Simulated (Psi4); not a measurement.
**C2F3 (trifluorovinyl radical): a chain of runs**

Wanted: a series of 10 runs (UBP86/def2-SVP) of C2F3. 

The calculation is run with Psi4 1.11.

## 1. Starting point

C2F3 has 5 atoms, charge 0, and is taken as a doublet. SMILES: `F[C]=C(F)F`. The coordinates come from a PBE0-D4/def2-TZVP relaxation.

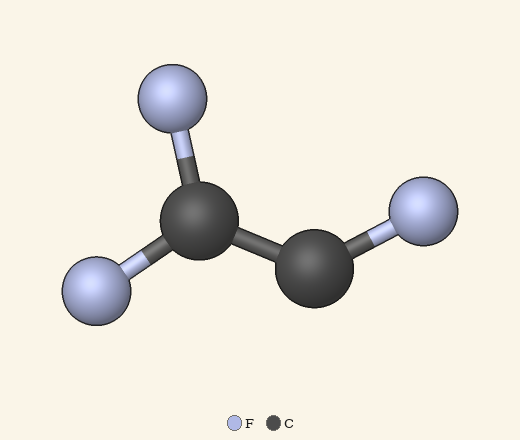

The structure, seen from a chosen angle (fluorine light blue, carbon dark grey).

## 2. The energy at UBP86/def2-SVP (density fitting) (run 1)

Input file input.dat:

```
memory 1.6 GB

molecule {
  0 2
  F
  C 1 1.296536
  C 2 1.311257 1 129.78232
  F 3 1.317126 2 124.94673 1 0.00555
  F 3 1.31069 2 123.17343 1 -179.9956
  units angstrom
  symmetry c1
}

set globals {
  basis     def2-SVP
  reference uks
}

energy("bp86")
```

The run is started by

```console
$ psi4 -n 1 input.dat output.dat
```

output.dat, shortened:

```text
[...]
  Running in c1 symmetry.
[...]
  Nuclear repulsion =  163.403984333846438
[...]
  Multiplicity = 2
[...]
  Nalpha       = 20
  Nbeta        = 19
[...]
    Number of basis functions: 70
[...]
   @DF-UKS iter   1:  -375.20846577614759    2.87512e-02   6.27637e-03 ADIIS/DIIS
[...]
   @DF-UKS iter  11:  -375.30731633491479   -2.87326e-08   6.01050e-07 DIIS
[...]
   @S^2 Observed:                7.568137261E-01
[...]
    Orbital Energies [Eh]
    ---------------------
    Alpha Occupied:
       1A    -24.362068     2A    -24.340132     3A    -24.337477
       4A    -10.083107     5A    -10.026080     6A     -1.188659
       7A     -1.174462     8A     -1.127467     9A     -0.723366
      10A     -0.588593    11A     -0.550427    12A     -0.535906
      13A     -0.485027    14A     -0.456467    15A     -0.444707
      16A     -0.409694    17A     -0.395539    18A     -0.379840
      19A     -0.254662    20A     -0.232744
    Alpha Virtual:
      21A     -0.011009    22A      0.031144    23A      0.093605
      24A      0.270809    25A      0.318211    26A      0.349842
[...]
  @DF-UKS Final Energy:  -375.30731633491479
   => Energetics <=
    Nuclear Repulsion Energy =            163.4039843338464379
    One-Electron Energy =                -843.4284312943948407
    Two-Electron Energy =                 346.8657836967990420
    DFT Exchange-Correlation Energy =     -42.1486530711654126
    Empirical Dispersion Energy =           0.0000000000000000
    VV10 Nonlocal Energy =                  0.0000000000000000
    Total Energy =                       -375.3073163349147876
[...]
 Multipole Moments:
 ------------------------------------------------------------------------------------
     Multipole            Electronic (a.u.)      Nuclear  (a.u.)        Total (a.u.)
 ------------------------------------------------------------------------------------
 L = 1.  Multiply by 2.5417464519 to convert [e a0] to [Debye]
 Dipole X            :         -0.0000095           -0.0000057           -0.0000152
 Dipole Y            :         -0.4154960            0.4538456            0.0383496
 Dipole Z            :         -0.0714246           -0.0218181           -0.0932428
 Magnitude           :                                                    0.1008212
[...]
```

Wall time 7.2 s (1 thread of AMD EPYC 7R43 (Zen 3), shared host); peak memory 0.4 GiB.

## 3. The distorted shape: the energy at UBP86/def2-SVP (density fitting) (run 2)

Input file c2f3.in:

```
memory 1600 mb

molecule {
  0 2
  F
  C 1 1.296536
  C 2 1.311257 1 129.78232
  F 3 1.317126 2 124.94673 1 0.00555
  F 3 1.1141 2 123.17341 1 -179.99563
  symmetry c1
}

set basis def2-SVP
set reference uks

set reference uhf
set stability_analysis follow
set max_attempts 5
energy("scf")
set reference uks
set stability_analysis none
set guess read
set guess_mix false

energy("bp86")
```

The run is started by

```console
$ psi4 -n 1 c2f3.in c2f3.out
```

c2f3.out, shortened:

```text
[...]
  Running in c1 symmetry.
[...]
  Nuclear repulsion =  170.460945649188290
[...]
  Multiplicity = 2
[...]
  Nalpha       = 20
  Nbeta        = 19
[...]
    Number of basis functions: 70
[...]
   @DF-UHF iter   1:  -373.50852458736239    3.84842e-03   5.02284e-03 ADIIS/DIIS
[...]
   @DF-UKS iter  10:  -375.24766553339549   -4.26752e-09   5.32070e-07 DIIS
[...]
   @S^2 Observed:                7.559451704E-01
[...]
    Orbital Energies [Eh]
    ---------------------
    Alpha Occupied:
       1A    -24.374561     2A    -24.341098     3A    -24.322447
       4A    -10.076222     5A     -9.999469     6A     -1.301797
       7A     -1.156822     8A     -1.134851     9A     -0.715732
      10A     -0.623011    11A     -0.569827    12A     -0.546791
      13A     -0.541568    14A     -0.443541    15A     -0.433500
      16A     -0.423553    17A     -0.400280    18A     -0.381462
      19A     -0.238787    20A     -0.208815
    Alpha Virtual:
      21A      0.018715    22A      0.062991    23A      0.140695
      24A      0.276835    25A      0.363440    26A      0.379488
[...]
  @DF-UKS Final Energy:  -375.24766553339549
   => Energetics <=
    Nuclear Repulsion Energy =            170.4609456491882611
    One-Electron Energy =                -857.0322076151677493
    Two-Electron Energy =                 353.6230251035207743
    DFT Exchange-Correlation Energy =     -42.2994286709367557
    Empirical Dispersion Energy =           0.0000000000000000
    VV10 Nonlocal Energy =                  0.0000000000000000
    Total Energy =                       -375.2476655333954909
[...]
 Multipole Moments:
 ------------------------------------------------------------------------------------
     Multipole            Electronic (a.u.)      Nuclear  (a.u.)        Total (a.u.)
 ------------------------------------------------------------------------------------
 L = 1.  Multiply by 2.5417464519 to convert [e a0] to [Debye]
 Dipole X            :         -0.0000419           -0.0000094           -0.0000512
 Dipole Y            :         -0.4762344            0.4601700           -0.0160643
 Dipole Z            :          0.3248740            0.0327693            0.3576433
 Magnitude           :                                                    0.3580039
[...]
```

Run time: 9 s. Hardware: 1 thread of AMD EPYC 7R43 (Zen 3), shared host; peak memory 0.4 GiB.

Run 3 isn't shown in full; the table further down has it.

## 4. The distorted shape: a single-point energy at UBP86/def2-SVP (density fitting) (run 4)

Input file c2f3.xyz:

```xyz
5
C2F3
F      0.572632    -1.378286     1.699997
C      0.501852    -0.305976     0.974637
C     -0.131588    -0.096956    -0.154283
F     -0.853708    -0.995286    -0.791753
F     -0.109540     1.397240    -0.972920
```

Input file c2f3.py:

```python
import psi4

psi4.set_memory('1600 MB')
psi4.set_num_threads(1)
psi4.core.set_output_file('c2f3.out', False)

with open('c2f3.xyz') as f:
    atoms = ''.join(f.readlines()[2:])
geom = psi4.geometry('0 2\n' + atoms + 'symmetry c1')

psi4.set_options(dict(basis='def2-SVP', reference='uks'))

psi4.set_options({'reference': 'uhf', 'stability_analysis': 'follow', 'max_attempts': 5})
psi4.energy("scf")
psi4.set_options({'reference': 'uks', 'stability_analysis': 'none', 'guess': 'read', 'guess_mix': False})

result = psi4.energy("bp86")
print('E =', round(result, 9))
```

The run is started by

```console
$ python c2f3.py
```

c2f3.out, shortened:

```text
[...]
  Running in c1 symmetry.
[...]
  Nuclear repulsion =  152.958148622190919
[...]
  Multiplicity = 2
[...]
  Nalpha       = 20
  Nbeta        = 19
[...]
    Number of basis functions: 70
[...]
   @DF-UHF iter   1:  -373.41674649496400   -9.59657e-01   6.45390e-03 ADIIS/DIIS
[...]
   @DF-UKS iter  11:  -375.25394380721343   -3.60370e-09   2.19640e-07 DIIS
[...]
   @S^2 Observed:                7.576052490E-01
[...]
    Orbital Energies [Eh]
    ---------------------
    Alpha Occupied:
       1A    -24.387524     2A    -24.371768     3A    -24.285657
       4A    -10.099617     5A    -10.058326     6A     -1.201517
       7A     -1.180669     8A     -1.012522     9A     -0.743617
      10A     -0.598077    11A     -0.559695    12A     -0.504161
      13A     -0.487790    14A     -0.461893    15A     -0.454992
      16A     -0.392726    17A     -0.331134    18A     -0.323857
      19A     -0.275795    20A     -0.260873
    Alpha Virtual:
      21A     -0.110649    22A     -0.041910    23A      0.025546
      24A      0.226020    25A      0.288129    26A      0.334517
[...]
  @DF-UKS Final Energy:  -375.25394380721343
   => Energetics <=
    Nuclear Repulsion Energy =            152.9581486221909472
    One-Electron Energy =                -822.7604937696132765
    Two-Electron Energy =                 336.5452226170650079
    DFT Exchange-Correlation Energy =     -41.9968212768560960
    Empirical Dispersion Energy =           0.0000000000000000
    VV10 Nonlocal Energy =                  0.0000000000000000
    Total Energy =                       -375.2539438072134317
[...]
 Multipole Moments:
 ------------------------------------------------------------------------------------
     Multipole            Electronic (a.u.)      Nuclear  (a.u.)        Total (a.u.)
 ------------------------------------------------------------------------------------
 L = 1.  Multiply by 2.5417464519 to convert [e a0] to [Debye]
 Dipole X            :         -0.1991534            0.2644377            0.0652843
 Dipole Y            :         -0.6873680            0.1039663           -0.5834016
 Dipole Z            :          0.0753249            0.3620478            0.4373727
 Magnitude           :                                                    0.7320617
[...]
```

Standard output:

```text
E = -375.253943807
```

It took 9.6 s on 1 thread of AMD EPYC 7R43 (Zen 3), shared host; peak memory 0.39 GiB.

Runs 5 to 9 aren't shown in full; the table further down has their settings and results.

(Part 1 of 2 ends here.)
